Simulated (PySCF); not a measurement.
# Frequency calculation of SiNH₃

- system: SiNH₃
- method: RKS PBE0-D4/def2-TZVP, density fitting (PySCF 2.14.0)

The geometry comes from this level: PBE0-D4/def2-TZVP.

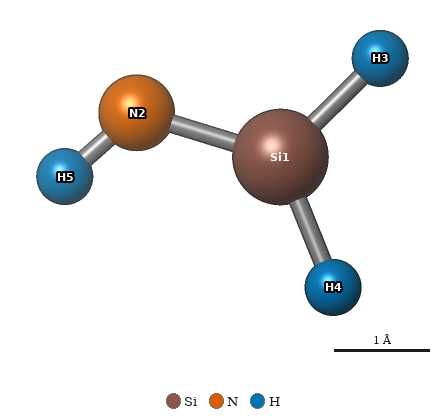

The structure as given in the input (ball-and-stick view, seen on its broad side; atoms are numbered from 1 in the order of the input). Bond lengths as drawn: H–N 1.01 Å, H–Si 1.48 to 1.49 Å and N–Si 1.59 Å.

## Input
```python
import json, numpy as np
from pyscf import gto, scf, dft, mp, cc
EV, BOHR = 27.211386245988, 0.529177210903
mol = gto.M(atom="""
Si -0.788423 0.270710 -0.340970
N 0.191489 1.310881 -1.044157
H -1.448206 0.676894 0.916064
H -1.165259 -1.107935 -0.763262
H 0.666840 1.082603 -1.907846
""", basis="def2-tzvp", charge=0, spin=0, max_memory=8670, verbose=0)
def mean_field(mol, dm=None):
    mf = dft.RKS(mol, xc="pbe0").density_fit()
    mf.conv_tol = 1e-9; mf.grids.level = 4
    mf.kernel(dm0=dm)
    if not mf.converged: mf = mf.newton().run(mf.mo_coeff, mf.mo_occ)
    assert mf.converged
    return mf
def d4(mol):
    from pyscf.dispersion.dftd4 import DFTD4Dispersion
    real = gto.M(atom=[(mol.atom_pure_symbol(i), mol.atom_coord(i)) for i in range(5)], unit='B', charge=mol.charge, spin=None, basis='def2-svp', verbose=0)
    r = DFTD4Dispersion(real, xc="pbe0", atm=True).get_dispersion(grad=True); return r["energy"], r["gradient"]
def energy_and_gradient(mol, dm=None):
    mf = mean_field(mol, dm); e, g = d4(mol)
    return mf, (mf.e_tot + e) * EV, (mf.nuc_grad_method().kernel()[:5] + g) * EV / BOHR
out = {}
from pyscf.hessian import thermo
mf = mean_field(mol); n = mol.natm; h = mf.Hessian().kernel(); x0 = mol.atom_coords()
for i in range(n):
    for a in range(3):
        g = []
        for s in (1, -1):
            x = x0.copy(); x[i, a] += s * 0.005; g.append(d4(mol.set_geom_(x, unit='B', inplace=False))[1])
        h[i, :, a, :] += (g[0] - g[1]) / 0.01
for i in range(n): h[i, i] -= h[i].sum(0)  # translational sum rule: the analytic Hessian lacks the grid's response
w = thermo.harmonic_analysis(mol, h, imaginary_freq=False)['freq_wavenumber']; r = w[w > 0] * 1.239842e-4; T = [298.15, 498.15, 698.15, 898.15]
print("Vibrations: " + " ".join(f"{a:.2f}" for a in w) + f" cm⁻¹, zero-point energy {r.sum() / 2:.6f} eV")
A = [r.sum() / 2 + 8.617333e-5 * t * np.log(1 - np.exp(-r / 8.617333e-5 / t)).sum() for t in T]
out.update(energy=(mf.e_tot + d4(mol)[0]) * EV, converged=True, hessian=(h.transpose(0, 2, 1, 3).reshape(3 * n, -1) * EV / BOHR**2).round(5).tolist(), temperatures=T, free_energy=A)
out['s2'] = mf.spin_square()[0]; out['nelec'] = mol.nelec
print(f"Total energy {out['energy']:.6f} eV, <S^2> {out['s2']:.4f}")
json.dump(out, open("out.json", "w"), default=float)
```

Launched with:
```bash
OMP_NUM_THREADS=4 python run.py
```

## Log
```
Vibrations: 572.29 607.56 749.93 761.46 982.04 1145.29 2198.87 2281.60 3616.43 cm⁻¹, zero-point energy 0.800657 eV
Total energy -9410.948558 eV, <S^2> 0.0000
```

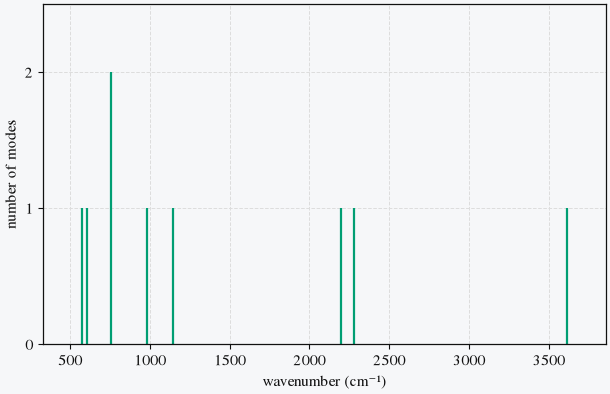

Harmonic vibrational wavenumbers from the force constants; neighbouring modes closer than 14 cm⁻¹ are counted in one stick. 9 modes from 572 to 3616 cm⁻¹, none imaginary.

## Summary

| quantity | value |
| --- | --- |
| outcome | converged |
| total energy | −9410.9486 eV |
| hardware | 4 threads of Arm Neoverse N1, 23 GiB of memory available, shared host |
| wall time | 35 s (CPU time 2 min) |
| peak memory | 1.2 GiB |
